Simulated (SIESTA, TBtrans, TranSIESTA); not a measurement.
# Green-function transport: Cu(111) with the stacking steps - + - + -

Aim: how much does the transmission of Cu(111) with the stacking steps - + - + - hang on the level of theory, and what does each level cost? The current runs along the third cell vector; the first and last atoms are layers of the leads.

Calculated with SIESTA 5.4.2, TranSIESTA 5.4.2 and TBtrans 5.4.2; PBE, numerical atomic orbitals (DZP), PseudoDojo norm-conserving files converted to PSML; other levels are named step by step, in the first sound run; inputs show where later runs differ.

In doubt: a PseudoDojo file used here is known to give poor structures and forces, which bears on pressures, cells, forces and phonons.

## Step 1: Set-up

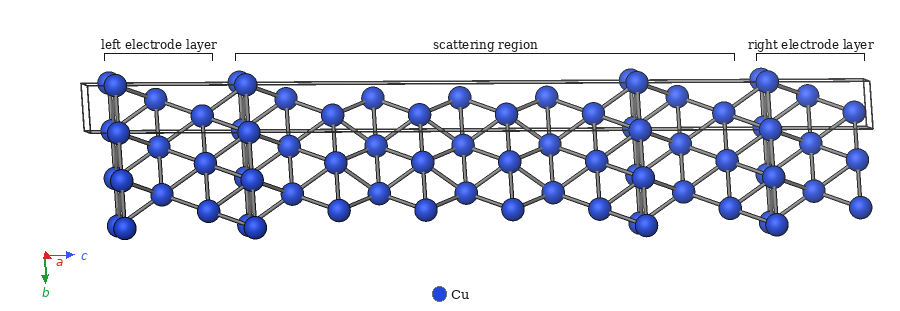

The starting structure, seen from the side, with the c axis across the page (copper blue). 1×3×1 cells are drawn. Some periodic images of atoms are drawn too.

The cell holds 18 atoms: 18 Cu. Its edges and angles: a = 2.574 Å, b = 2.574 Å, c = 37.828 Å, α = 90.0°, β = 90.0°, γ = 60.0°. Regions: left electrode layer, 3 atoms (3 Cu); scattering region, 12 atoms (12 Cu); right electrode layer, 3 atoms (3 Cu). The structure's axis is c.

Coordinates:

```
Cu
1.0
     2.57387    0.00000    0.00000
     1.28693    2.22904    0.00000
     0.00000    0.00000   37.82799
Cu
18
Direct
  0.00000 0.00000 0.02778
  0.33333 0.33333 0.08333
  0.66667 0.66667 0.13889
  0.00000 0.00000 0.19444
  0.33333 0.33333 0.25000
  0.66667 0.66667 0.30556
  0.33333 0.33333 0.36111
  0.66667 0.66667 0.41667
  0.33333 0.33333 0.47222
  0.66667 0.66667 0.52778
  0.33333 0.33333 0.58333
  0.66667 0.66667 0.63889
  0.00000 0.00000 0.69444
  0.33333 0.33333 0.75000
  0.66667 0.66667 0.80556
  0.00000 0.00000 0.86111
  0.33333 0.33333 0.91667
  0.66667 0.66667 0.97222
```

## Step 2: The electrode

First the electrode alone: a periodic run of one principal layer, saved for the self-energies. Its Fermi level is the reference for all that follows.

File ELEC.fdf:

```
SystemLabel ELEC
NumberOfAtoms 3
NumberOfSpecies 1
%block ChemicalSpeciesLabel
  1 29 Cu
%endblock ChemicalSpeciesLabel
LatticeConstant 1.0 Ang
%block LatticeVectors
  2.573869 0.000000 0.000000
  1.286934 2.229036 0.000000
  0.000000 0.000000 6.304665
%endblock LatticeVectors
AtomicCoordinatesFormat Ang
%block AtomicCoordinatesAndAtomicSpecies
  0.000000 0.000000 1.050777 1
  1.286934 0.743012 3.152332 1
  2.573869 1.486024 5.253887 1
%endblock AtomicCoordinatesAndAtomicSpecies
XC.Functional GGA
XC.Authors PBE
PAO.BasisSize DZP
PAO.EnergyShift 0.01 Ry
PAO.SplitNorm 0.15
Mesh.Cutoff 300 Ry
ElectronicTemperature 300 K
Spin non-polarized
MaxSCFIterations 200
SCF.MustConverge true
SCF.DM.Tolerance 0.0001
SCF.H.Tolerance 0.001 eV
SCF.Mixer.Method Pulay
SCF.Mixer.Weight 0.05
SCF.Mixer.History 10
WriteMullikenPop 1
%block kgrid.MonkhorstPack
  10 0 0 0.0
  0 10 0 0.0
  0 0 16 0.0
%endblock kgrid.MonkhorstPack
Diag.ParallelOverK true
TS.HS.Save true
TS.DE.Save true
```

On the command line:

```sh
$ OMP_NUM_THREADS=1 mpirun -n 8 siesta ELEC.fdf > dzp.lead.out
```

The log of the run:

```text
[set-up: chosen lines alone; mixer, timer, moment and ruler lines and repeats of a warning are left out throughout]
                           *  WELCOME TO SIESTA  *
reinit: Reading from file ELEC.fdf
reinit: System Label: ELEC
Semicore shell(s) with  8 electrons included in the valence for Cu
%block PAO.Basis                 # Define Basis set
# WARNING: This information might be incomplete!
Cu                    5                    # Species label, number of l-shells
 n=3   0   1                         # n, l, Nzeta
   2.152
   1.000
 n=4   0   2                         # n, l, Nzeta
   6.292      4.520
   1.000      1.000
 n=3   1   1                         # n, l, Nzeta
   2.384
   1.000
 n=4   1   1                         # n, l, Nzeta
   6.292
   1.000
 n=3   2   2                         # n, l, Nzeta
   4.057      2.474
   1.000      1.000
%endblock PAO.Basis
siesta: System type = bulk
initatomlists: Number of atoms, orbitals, and projectors:      3    57    54
redata: Spin configuration                          = none
redata: Mesh Cutoff                                 =   300.0000 Ry
redata: Max. number of SCF Iter                     =      200
Total number of electrons:    57.000000
siesta: k-grid: Number of k-points = 860
Attempting to read DM from file... Failed...
InitMesh: MESH = 24 x 24 x 72 = 41472
InitMesh: Mesh cutoff (required, used) =   300.000   320.398 Ry
[...]
iscf     Eharris(eV)        E_KS(eV)     FreeEng(eV)     dDmax    Ef(eV) dHmax(eV)
   scf:    1   -15344.131937   -15433.377579   -15433.385289  1.852031  3.752233 26.736284
   scf:    2   -15457.492675   -15445.823510   -15445.830769  0.358534  2.918923 22.424273
   scf:    3   -15483.107431   -15474.978180   -15474.980257  1.241837 -0.849146  0.224823
   scf:    4   -15474.995008   -15474.990156   -15474.992374  0.023111 -0.817094  0.262112
   scf:    5   -15474.980132   -15474.987189   -15474.989606  0.070566 -0.986134  0.273293
   scf:    6   -15474.995264   -15474.992287   -15474.994626  0.016340 -0.992355  0.074581
   scf:    7   -15474.987157   -15474.990872   -15474.993134  0.008142 -1.040005  0.177979
   scf:    8   -15474.993247   -15474.992579   -15474.994893  0.005737 -1.014231  0.011071
mix: Pulay -- inversion failed, > SVD [rank/size] 4 / 7
   scf:    9   -15474.992582   -15474.992583   -15474.994900  0.000868 -1.014512  0.002954
   scf:   10   -15474.992582   -15474.992583   -15474.994900  0.000024 -1.014362  0.002208
   scf:   11   -15474.992583   -15474.992583   -15474.994900  0.000024 -1.014256  0.002043
   scf:   12   -15474.992583   -15474.992583   -15474.994900  0.000310 -1.012719  0.000623
   scf:   13   -15474.992583   -15474.992584   -15474.994899  0.000277 -1.013174  0.003967
   scf:   14   -15474.992582   -15474.992583   -15474.994900  0.000167 -1.012782  0.000613
   scf:   15   -15474.992583   -15474.992583   -15474.994900  0.000033 -1.012716  0.000002
SCF Convergence by DM+H criterion
max |DM_out - DM_in|         :     0.0000325305
max |H_out - H_in|      (eV) :     0.0000022248
SCF cycle converged after 15 iterations
[...]
siesta: E_KS(eV) =           -15474.9926
[...]
Max    0.000018    constrained
[...]
siesta: Final energy (eV):
siesta:  Band Struct. =   -2094.296909
siesta:       Kinetic =    7095.382600
siesta:       Hartree =    4651.602925
siesta:         Edftu =       0.000000
siesta:       Eso     =       0.000000
siesta:    Ext. field =       0.000000
siesta:         Exch. =   -1806.920002
siesta:         Corr. =     -95.827488
siesta:     Bulk bias =       0.000000
siesta:   Exch.-corr. =   -1902.747491
siesta:  Ion-electron =  -16525.326271
siesta:       Ion-ion =   -8793.904346
siesta:       Ekinion =       0.000000
siesta: D3 dispersion =       0.000000
siesta:         Total =  -15474.992583
siesta:         Fermi =      -1.012716
[...]
WARNING: BASIS_ENTHALPY and BASIS_HARRIS_ENTHALPY files are deprecated. They will be removed in future releases.
[...]
Mulliken Atomic Populations:
Atom #   charge [q] valence [e]  Species
     1    -0.000000   19.000000  Cu
     2     0.000000   19.000000  Cu
     3    -0.000000   19.000000  Cu
--------------------
 Total    -0.000000
[...]
Job completed
Job completed
```

The job ended after 6.5 s (8 MPI ranks of INTEL XEON PLATINUM 8581C at 2.30GHz (Emerald Rapids), shared host; peak memory 1.3 GiB).

This step gave:

| Property | Result |
| --- | --- |
| free energy | -15474.9949 eV |
| Fermi energy | -1.013 eV |
| orbitals | 57 |
| largest coupling past the next principal layer | 0 eV |

SIESTA lists orbital radii in bohr. The longest on the lead's atoms, 6.29 bohr, is 3.33 Å, so two such orbitals overlap up to 6.66 Å; the nearest atoms of layers two apart are 8.54 Å apart. The projectors of the pseudopotentials let the Hamiltonian reach a little farther than the overlap.

The open system couples each principal layer to its neighbours alone. The stored Hamiltonian has no element past the next layer.

## Step 3: Self-consistent junction, 0 V, case PBE, DZP

This step: PBE, numerical atomic orbitals (DZP), PseudoDojo norm-conserving files converted to PSML; open system by non-equilibrium Green functions (TranSIESTA 5.4.2).

Now the junction itself. A periodic cycle gives a start, then the density is found from Green functions with open boundaries, summed on a complex contour that starts below the deepest valence shell.

File DEV.fdf:

```
SystemLabel DEV
NumberOfAtoms 18
NumberOfSpecies 1
%block ChemicalSpeciesLabel
  1 29 Cu
%endblock ChemicalSpeciesLabel
LatticeConstant 1.0 Ang
%block LatticeVectors
  2.573869 0.000000 0.000000
  1.286934 2.229036 0.000000
  0.000000 0.000000 37.827990
%endblock LatticeVectors
AtomicCoordinatesFormat Ang
%block AtomicCoordinatesAndAtomicSpecies
  0.000000 0.000000 1.050777 1
  1.286934 0.743012 3.152332 1
  2.573869 1.486024 5.253887 1
  0.000000 0.000000 7.355442 1
  1.286934 0.743012 9.456997 1
  2.573869 1.486024 11.558552 1
  1.286934 0.743012 13.660107 1
  2.573869 1.486024 15.761662 1
  1.286934 0.743012 17.863217 1
  2.573869 1.486024 19.964772 1
  1.286934 0.743012 22.066327 1
  2.573869 1.486024 24.167882 1
  0.000000 0.000000 26.269437 1
  1.286934 0.743012 28.370992 1
  2.573869 1.486024 30.472547 1
  0.000000 0.000000 32.574102 1
  1.286934 0.743012 34.675657 1
  2.573869 1.486024 36.777212 1
%endblock AtomicCoordinatesAndAtomicSpecies
XC.Functional GGA
XC.Authors PBE
PAO.BasisSize DZP
PAO.EnergyShift 0.01 Ry
PAO.SplitNorm 0.15
Mesh.Cutoff 300 Ry
ElectronicTemperature 300 K
Spin non-polarized
MaxSCFIterations 200
SCF.MustConverge true
SCF.DM.Tolerance 0.002
SCF.H.Tolerance 0.03 eV
TS.SCF.DM.Tolerance 0.0001
TS.SCF.H.Tolerance 2.205e-04 Ry
SCF.Mixer.Method Pulay
SCF.Mixer.Weight 0.05
SCF.Mixer.History 10
WriteMullikenPop 1
%block kgrid.MonkhorstPack
  10 0 0 0.0
  0 10 0 0.0
  0 0 2 0.0
%endblock kgrid.MonkhorstPack
%block TS.Elecs
  Left
  Right
%endblock TS.Elecs
%block TS.Elec.Left
  HS ELEC.TSHS
  DM-init bulk
  chemical-potential Left
  semi-inf-direction -A3
  electrode-position 1
  bulk true
  Eta 0.0001 eV
  Out-of-core true
  tbt.Out-of-core false
%endblock TS.Elec.Left
%block TS.Elec.Right
  HS ELEC.TSHS
  DM-init bulk
  chemical-potential Right
  semi-inf-direction +A3
  electrode-position end -1
  bulk true
  Eta 0.0001 eV
  Out-of-core true
  tbt.Out-of-core false
%endblock TS.Elec.Right
%block TS.ChemPots
  Left
  Right
%endblock TS.ChemPots
%block TS.ChemPot.Left
  mu V/2
  contour.eq
    begin
      C-Left
      T-Left
    end
%endblock TS.ChemPot.Left
%block TS.Contour.C-Left
  part circle
  from -130.0 eV + V/2 to -10 kT + V/2
  points 40
  method g-legendre
%endblock TS.Contour.C-Left
%block TS.Contour.T-Left
  part tail
  from prev to inf
  points 10
  method g-fermi
%endblock TS.Contour.T-Left
%block TS.ChemPot.Right
  mu -V/2
  contour.eq
    begin
      C-Right
      T-Right
    end
%endblock TS.ChemPot.Right
%block TS.Contour.C-Right
  part circle
  from -130.0 eV - V/2 to -10 kT - V/2
  points 40
  method g-legendre
%endblock TS.Contour.C-Right
%block TS.Contour.T-Right
  part tail
  from prev to inf
  points 10
  method g-fermi
%endblock TS.Contour.T-Right
TS.Elecs.Neglect.Principal true
TS.Contours.Eq.Pole 2.5 eV
%block TS.Contours.nEq
  neq
%endblock TS.Contours.nEq
%block TS.Contour.nEq.neq
  part line
  from -|V|/2 - 5 kT to |V|/2 + 5 kT
  delta 0.02 eV
  method mid-rule
%endblock TS.Contour.nEq.neq
Diag.ParallelOverK true
SaveElectrostaticPotential true
DM.UseSaveDM true
SolutionMethod transiesta
TS.Voltage 0 eV
TS.SCF.dQ.Converge false
TS.Contours.nEq.Eta 0.005 eV
```

On the command line:

```sh
$ OMP_NUM_THREADS=1 mpirun -n 8 siesta DEV.fdf > dzp.scf0.out
```

The log of the run:

```text
[set-up: chosen lines alone; mixer, timer, moment and ruler lines and repeats of a warning are left out throughout]
                           *  WELCOME TO SIESTA  *
reinit: Reading from file DEV.fdf
reinit: System Label: DEV
Semicore shell(s) with  8 electrons included in the valence for Cu
# WARNING: This information might be incomplete!
siesta: System type = bulk
initatomlists: Number of atoms, orbitals, and projectors:     18   342   324
redata: Spin configuration                          = none
redata: Mesh Cutoff                                 =   300.0000 Ry
redata: Max. number of SCF Iter                     =      200
Total number of electrons:   342.000000
siesta: k-grid: Number of k-points = 116
Electrode: Left has very few k-points in the semi-infinite direction, at least 20 is recommended.
ts: Voltage                                         =    0.0000 Volts
ts: Electronic temperature                          =  300.000000 K
ts: Solution method                                 =    BTD
ts:           >> Electrodes <<
ts: >> Left
ts:   Semi-infinite direction for electrode         = negative wrt. E3
ts:   Chemical shift                                =    0.000000 eV
ts:   Electronic temperature                        =  300.000000 K
ts:   Bulk H, S in electrode region                 =    T
ts: >> Right
ts:   Semi-infinite direction for electrode         = positive wrt. E3
ts:   Chemical shift                                =    0.000000 eV
ts:   Electronic temperature                        =  300.000000 K
ts:   Bulk H, S in electrode region                 =    T
ts:            >> Residual contour <<
ts:    Number of poles                              =   16
ts:          >> Equilibrium contour <<
 Left principal cell is perfect!
 Right principal cell is perfect!
Attempting to read DM, EDM from TSDE file... Failed...
Attempting to read DM from file... Failed...
transiesta: Initialization run using siesta
InitMesh: MESH = 24 x 24 x 400 = 230400
InitMesh: Mesh cutoff (required, used) =   300.000   309.026 Ry
[...]
iscf     Eharris(eV)        E_KS(eV)     FreeEng(eV)     dDmax    Ef(eV) dHmax(eV)
   scf:    1   -92059.770420   -92598.587701   -92598.626397  1.974565  3.740003 32.011151
   scf:    2   -89505.050744   -91623.536698   -91623.591902  0.459622  3.491346718.337283
   scf:    3   -92559.939659   -92134.587273   -92134.636385  0.108247  3.191253522.069956
   scf:    4   -92504.525756   -92357.465632   -92357.495643  0.178739  3.366228378.928916
   scf:    5   -92649.022289   -92646.091774   -92646.122626  0.773971  0.313452227.129846
   scf:    6   -92860.291351   -92799.983042   -92799.998430  0.532460 -2.330960 59.551234
   scf:    7   -92807.277074   -92804.186338   -92804.201595  0.008915 -2.290947 46.432870
   scf:    8   -92823.770575   -92815.093773   -92815.105754  0.033860 -2.342580 58.127325
   scf:    9   -92817.156890   -92816.130802   -92816.142759  0.001082 -2.338385 58.405212
   scf:   10   -92834.006267   -92825.575322   -92825.587609  0.010027 -2.322956 58.650702
   scf:   11   -92841.161548   -92833.852198   -92833.866150  0.009370 -2.297822 53.721711
   scf:   12   -92854.704907   -92848.522963   -92848.539422  0.020719 -2.352026  9.152530
   scf:   13   -92848.864209   -92848.699134   -92848.715539  0.001961 -2.341201  9.792221
   scf:   14   -92824.817013   -92843.145691   -92843.159198  0.049168 -2.430824 37.093801
   scf:   15   -92845.424194   -92844.322904   -92844.336822  0.003909 -2.410910 35.288261
   scf:   16   -92849.902624   -92847.918928   -92847.934457  0.021169 -2.482646 29.002462
   scf:   17   -92849.915720   -92849.030146   -92849.045838  0.004451 -2.451963 18.931464
   scf:   18   -92849.271430   -92849.154165   -92849.169891  0.001568 -2.455271 17.907311
   scf:   19   -92849.081499   -92849.118470   -92849.134189  0.000671 -2.454340 18.100726
   scf:   20   -92849.337992   -92849.237875   -92849.253612  0.003694 -2.447809 17.380783
   scf:   21   -92849.853430   -92849.916783   -92849.933209  0.006191 -2.408072  1.084842
   scf:   22   -92848.654578   -92849.509064   -92849.525078  0.010621 -2.496913 14.070847
   scf:   23   -92849.843324   -92849.688249   -92849.704434  0.004207 -2.512218 10.785973
   scf:   24   -92850.020223   -92849.901821   -92849.918186  0.005295 -2.508775  4.129277
[... further lines left out ...]
ts-q:   227.760    56.763     0.216    56.763     0.237 -0.237E-01
ts-scf:    9  -101589.099253  -101588.995739  -101588.995739  0.002521 -2.583357  1.654097
ts-q:   227.761    56.763     0.223    56.763     0.237 -0.155E-01
ts-scf:   10  -101589.268384  -101589.128345  -101589.128345  0.002869 -2.583357  1.107577
ts-q:   227.762    56.763     0.229    56.763     0.237 -0.900E-02
ts-scf:   11  -101589.355469  -101589.238323  -101589.238323  0.002188 -2.583357  0.671796
ts-q:   227.763    56.763     0.235    56.763     0.237 -0.106E-02
ts-scf:   12  -101589.541011  -101589.384952  -101589.384952  0.002377 -2.583357  0.143255
ts-q:   227.763    56.763     0.235    56.763     0.237 -0.688E-03
ts-scf:   13  -101589.430512  -101589.407451  -101589.407451  0.000363 -2.583357  0.135923
ts-q:   227.763    56.763     0.237    56.763     0.237  0.119E-02
ts-scf:   14  -101589.501184  -101589.452924  -101589.452924  0.000544 -2.583357  0.011778
ts-q:   227.763    56.763     0.237    56.763     0.237  0.130E-02
ts-scf:   15  -101589.484707  -101589.468737  -101589.468737  0.000273 -2.583357  0.017674
ts-q:   227.763    56.763     0.237    56.763     0.237  0.107E-02
ts-scf:   16  -101589.465864  -101589.467475  -101589.467475  0.000169 -2.583357  0.004541
ts-q:   227.763    56.763     0.237    56.763     0.237  0.111E-02
ts-scf:   17  -101589.473602  -101589.470513  -101589.470513  0.000154 -2.583357  0.007524
ts-q:   227.763    56.763     0.237    56.763     0.237  0.111E-02
ts-scf:   18  -101589.473398  -101589.471954  -101589.471954  0.000175 -2.583357  0.005349
ts-q:   227.763    56.763     0.237    56.763     0.237  0.107E-02
ts-scf:   19  -101589.469431  -101589.470728  -101589.470728  0.000137 -2.583357  0.003350
ts-q:   227.763    56.763     0.237    56.763     0.237  0.108E-02
ts-scf:   20  -101589.471487  -101589.471097  -101589.471097  0.000066 -2.583357  0.002427
SCF Convergence by DM+H criterion
max |DM_out - DM_in|         :     0.0000663721
max |H_out - H_in|      (eV) :     0.0024270189
     Q(TS) - Q(dev)          :     0.0010784881
SCF cycle converged after 20 iterations
[...]
siesta: E_KS(eV) =           -92849.9345
[...]
Max    0.234134    constrained
[...]
Max    0.033270    constrained
[...]
transiesta: Charge distribution, target =    342.00000
Total charge                  [Q]  :    342.00108
Device                        [D]  :    227.76326
Left                          [E1] :    56.76342
Left                 / device [C1] :     0.23719
Right                         [E2] :    56.76342
Right                / device [C2] :     0.23721
Other                         [O]  :      0.23658
Excess charge                [dQ]  :  1.07849E-03
[...]
siesta: Final energy (eV):
siesta:  Band Struct. =  -13098.964135
siesta:       Kinetic =   42572.744199
siesta:       Hartree =   27377.204443
siesta:         Edftu =       0.000000
siesta:       Eso     =       0.000000
siesta:    Ext. field =       0.000000
siesta:         Exch. =  -10841.631383
siesta:         Corr. =    -574.979556
siesta:     Bulk bias =       0.000000
siesta:   Exch.-corr. =  -11416.610939
siesta:  Ion-electron =  -98620.619975
siesta:       Ion-ion =  -52762.652185
siesta:       Ekinion =       0.000000
siesta: D3 dispersion =       0.000000
siesta:         Total =  -92849.934458
ts:         E-dN  =       0.000000
ts:     Band Stru =   -8724.865625
ts:       Kinetic =   28385.204386
ts:      Ion-elec =  -93172.616802
ts:         Total = -101589.471097
siesta:         Fermi =      -2.583357
siesta: Atomic forces (eV/Ang):
siesta:      1    0.000000   -0.000000   -0.002850
siesta:      2   -0.000003   -0.000001    0.006451
siesta:      3   -0.000032   -0.000019    0.220067
siesta:      4    0.000006    0.000003    0.020263
siesta:      5    0.000013    0.000000    0.033270
siesta:      6   -0.000102   -0.000059    0.027029
siesta:      7    0.000087    0.000050    0.007005
siesta:      8   -0.000070   -0.000040    0.003296
siesta:      9    0.000069    0.000040   -0.001105
siesta:     10   -0.000086   -0.000049   -0.011295
siesta:     11    0.000103    0.000060   -0.026265
siesta:     12   -0.000000   -0.000000   -0.032254
siesta:     13    0.000001    0.000000   -0.006486
siesta:     14    0.000012   -0.000001   -0.003179
siesta:     15   -0.000003   -0.000003    0.005114
siesta:     16    0.000031    0.000018   -0.234134
siesta:     17    0.000003    0.000002   -0.007202
siesta:     18    0.000000    0.000000    0.002920
siesta: ----------------------------------------
siesta:    Tot    0.000029    0.000001    0.000643
[...]
WARNING: BASIS_ENTHALPY and BASIS_HARRIS_ENTHALPY files are deprecated. They will be removed in future releases.
[...]
Mulliken Atomic Populations:
Atom #   charge [q] valence [e]  Species
     1    -0.000000   19.000000  Cu
     2     0.000023   18.999977  Cu
     3    -0.000328   19.000328  Cu
     4    -0.001441   19.001441  Cu
     5     0.004057   18.995943  Cu
     6     0.000461   18.999539  Cu
     7    -0.003273   19.003273  Cu
     8    -0.000211   19.000211  Cu
     9     0.000156   18.999844  Cu
    10    -0.002701   19.002701  Cu
    11     0.000104   18.999896  Cu
    12     0.003565   18.996435  Cu
    13    -0.001386   19.001386  Cu
    14     0.000249   18.999751  Cu
    15    -0.000042   19.000042  Cu
    16    -0.000317   19.000317  Cu
    17     0.000004   18.999996  Cu
    18    -0.000000   19.000000  Cu
--------------------
 Total    -0.001078
[...]
Job completed
Job completed
```

The job ended after 1.9 min (8 MPI ranks; peak memory 1.6 GiB).

This step gave:

| Quantity | Value |
| --- | --- |
| orbitals | 342 |
| excess charge of the open region | 0.00108 e |

The open region is not held to a fixed charge; it ends 0.0011 electron over neutrality, which is small.

[end of part 1 of 3]

[Logs are printed without paths, hosts, clocks, repeated set-up lines and the standing remarks that a program may print on its own settings, such as how far it seeks lower states.]

[Hosts, paths, dates, database ids (printed as entryN), source tags and the programs' standing remarks are cut or masked in the printed files.]

[The hand estimate by Mott's formula is printed only where it lies within 25 % of the full integral.]
